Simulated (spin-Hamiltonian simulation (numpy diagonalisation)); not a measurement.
# V³⁺: resonance fields against angle

Each point is a computed resonance of V³⁺ at 94 GHz for one direction of the field in the zx plane; larger points absorb more strongly. Spin S = 1; g = 1.9407; D = 26900 MHz; E = 2690 MHz. Nuclei are left out.

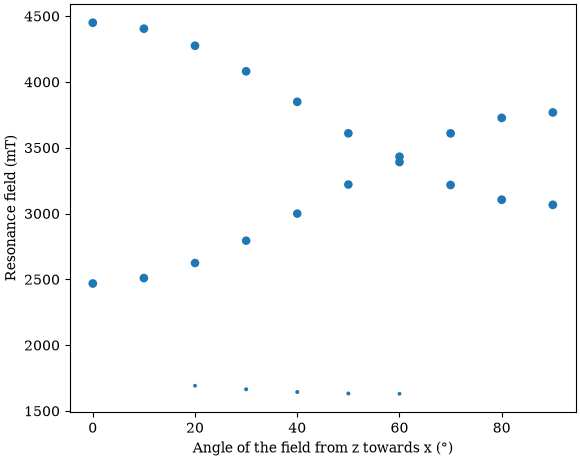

A spin of 1 has two allowed transitions in a strong field; where the zero-field splitting mixes the levels, further weak ones appear. With the field along z the lines run from 2468.3 to 4449.8 mT.
